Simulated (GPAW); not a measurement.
# Eigenchannels: C₇ chain between two Nb chains

The transmission of a C₇ chain between two Nb chains is taken apart here into eigenchannels, independent ways through the junction (PBE in GPAW). They are numbered by size at each energy, so that one number can stand for different waves at different energies. The atoms stand where they were built, without relaxation. Both spins are treated alike.

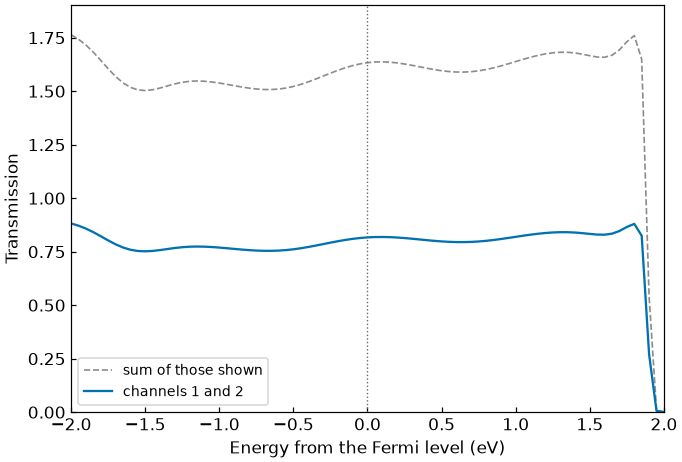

At the Fermi level channel 1, channel 2 and channel 3 pass 0.82, 0.82 and 0.00 of an electron wave for each spin. In this window channel 2 passes more than a tenth only up to 1.90 eV. The leads are straight, evenly spaced chains, which a free chain of such atoms needn't be.

Values given without a source come from calculations.

Cost of the run (GPAW, transmission, PBE, LCAO, Nb2C, 21 atoms, k-mesh 1×1×2, basis szp(dzp), transverse mesh 1×1): 3.2 min of wall time on 1 thread of Intel Xeon 6975P-C (Granite Rapids), shared host.
